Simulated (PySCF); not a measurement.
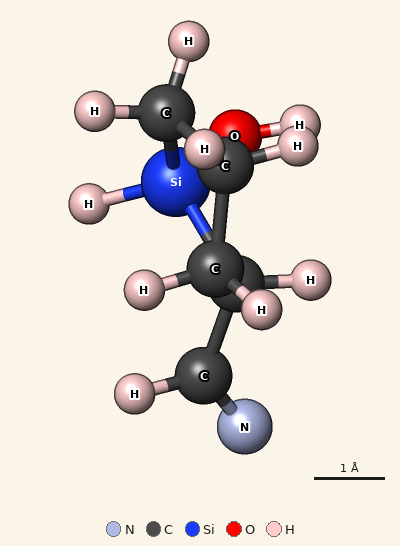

**Figure 1.** The structure as given in the input (ball-and-stick view, seen at an oblique angle).

C₅H₁₀NOSi: EPR calculation

- system: C₅H₁₀NOSi, multiplicity 2
- method: UKS B3LYP, pcH-1 on C H N O Si, non-relativistic, mean-field spin-orbit, GIAO (PySCF 2.14.0)

It belongs to a series of runs on one base structure; here: H added to sp C.

## The input
```
{"job": {"kind": "epr", "basis": "pcH-1"}, "charge": 0, "multiplicity": 2}
N      0.184340     3.344520    -0.539674
C      0.023377     2.355361     0.158155
C     -0.209126     0.951097    -0.319874
C     -1.261553     0.203694     0.498184
C     -1.103450    -1.284954     0.190478
C      0.370268    -1.657493     0.396072
Si     1.374059    -0.137862    -0.180877
O      2.217107    -0.277246    -1.559257
H      0.057345     2.418104     1.256407
H     -0.528893     1.009186    -1.365399
H     -1.083222     0.368128     1.564180
H     -2.270708     0.550977     0.266434
H     -1.761112    -1.884756     0.821810
H     -1.387390    -1.464790    -0.849137
H      0.548667    -1.848048     1.454118
H      0.615607    -2.578727    -0.129374
H      2.387779     0.343721     0.742895
H      1.818145    -0.404594    -2.416799
```

The first line tells a small driver script what to run in PySCF; the rest is the geometry in Å.

Hardware: 1 CPU thread, shared host.

Command:
```bash
OMP_NUM_THREADS=1 python <driver script> task.json out
```

## What the program printed
```
UKS, coarse grid
  cycle   1  E = -615.88427436  |g| = 6.34e-01
  cycle   2  E = -615.66894131  |g| = 9.93e-01
  cycle   3  E = -616.03555551  |g| = 1.25e-01
  cycle   4  E = -616.04076619  |g| = 6.41e-02
  cycle   5  E = -616.04256113  |g| = 2.43e-02
  cycle   6  E = -616.04282257  |g| = 7.70e-03
  cycle   7  E = -616.04285810  |g| = 3.11e-03
  cycle   8  E = -616.04286843  |g| = 1.45e-03
  cycle   9  E = -616.04287238  |g| = 5.77e-04
UKS, final grid
  cycle   1  E = -616.04277279  |g| = 5.17e-04
  cycle   2  E = -616.04277290  |g| = 6.56e-04
  cycle   3  E = -616.04277312  |g| = 1.88e-04
  cycle   4  E = -616.04277316  |g| = 1.57e-04
  cycle   5  E = -616.04277320  |g| = 6.07e-05
  cycle   6  E = -616.04277320  |g| = 1.32e-05
E = -616.04277320 Eh   <S^2> = 0.7582 (exact 0.7500)
g shifts (ppm)      1          2          3
  rmc          -210       -210       -210
  gc             54         -7         -8
  oz_so        -532        113       2640
  total        -687       -103       2423
hyperfine (MHz)  atom isotope    a_iso     a_fc   dipolar eigenvalues
    0   14N      21.94      21.98    -45.88    -36.00     81.88
    1   13C     -65.26     -65.27    -16.63     -0.46     17.08
    2   13C      92.62      92.65    -11.03    -10.11     21.14
    3   13C      -3.54      -3.54     -0.95     -0.65      1.60
    4   13C       4.64       4.64     -0.46     -0.42      0.88
    5   13C       1.42       1.42     -0.27     -0.24      0.51
    6  29Si       7.56       7.57     -0.65      0.02      0.63
    7   17O       0.03       0.03     -0.36      0.15      0.21
    8    1H     242.47     242.48     -5.72     -3.23      8.95
    9    1H      -9.70      -9.70     -8.15     -2.03     10.18
   10    1H      -0.45      -0.45     -2.29     -0.84      3.13
   11    1H       1.04       1.04     -1.64     -1.29      2.93
   12    1H       3.19       3.19     -0.62     -0.46      1.08
   13    1H       0.70       0.70     -0.94     -0.67      1.61
   14    1H       0.14       0.14     -0.60     -0.50      1.10
   15    1H      -0.24      -0.24     -0.49     -0.43      0.93
   16    1H      -0.33      -0.33     -1.17     -1.15      2.32
   17    1H       0.08       0.08     -0.92     -0.82      1.74
```

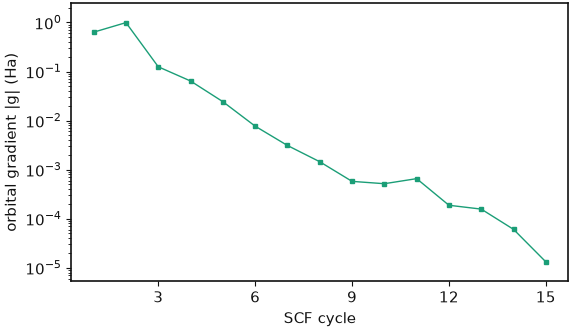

**Figure 2.** Convergence of the self-consistent field: orbital gradient |g| against the SCF cycle. All cycles printed in the log are drawn one after another.

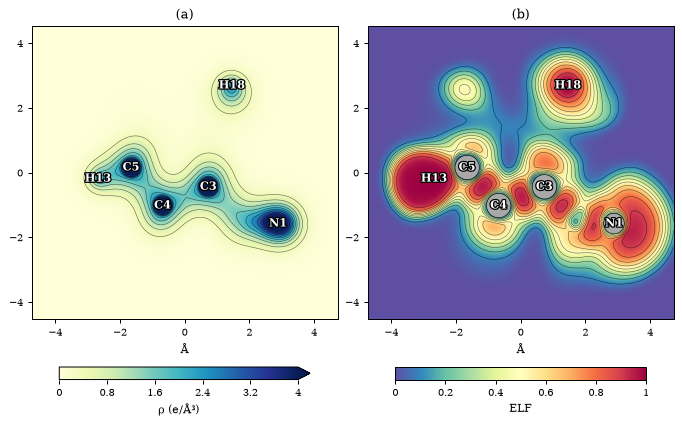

**Figure 3.** (a) total electron density; (b) electron localisation function on the plane of atoms C3, C4 and C5. Grey discs, where drawn, cover atomic cores. The section cuts through N, C and H sites.

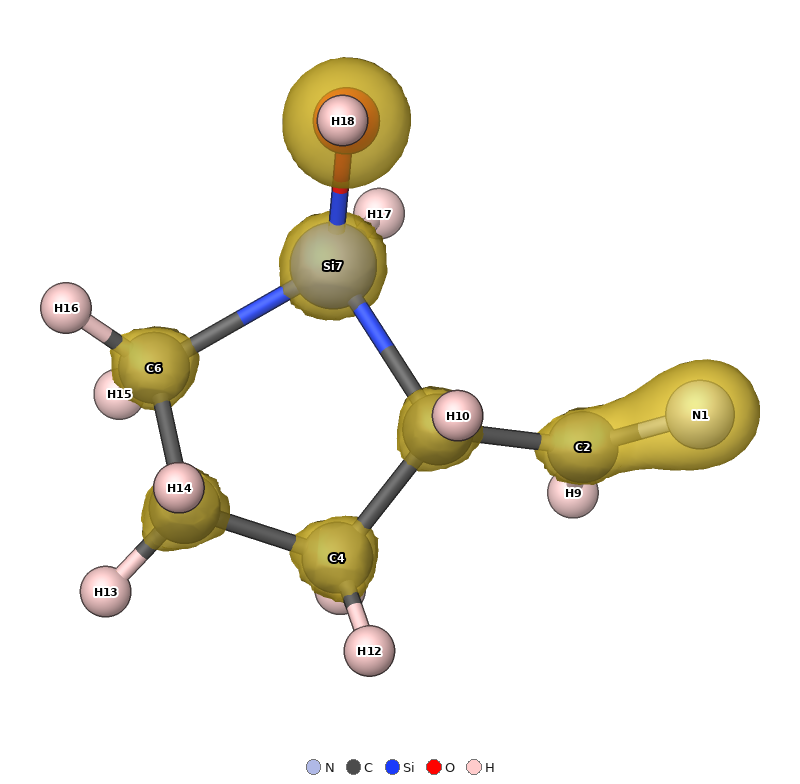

**Figure 4.** Isosurface of the electron density at 2 e/Å³ (yellow), seen face on. At this value the surface falls into 16 separate pieces. It is pinched off along the C–C (1.50 Å), Si–O (1.62 Å) and C–Si (1.91 Å) contacts. On the grid the lowest density along these lines, outside the cores, is 3 e/Å³ (C–N, 1.22 Å), 1.7 e/Å³ (C–C, 1.50 Å), 1 e/Å³ (Si–O, 1.62 Å) and 0.79 e/Å³ (C–Si, 1.91 Å).

## Results in brief

```tsv
quantity	value
outcome	converged
total energy	−616.042773 hartree
⟨S²⟩	0.758
isotropic g	2.0029
wall time	2 min
peak memory	0.97 GiB
```

Hardware: one thread of Arm Neoverse V1. The machine was shared with other jobs.
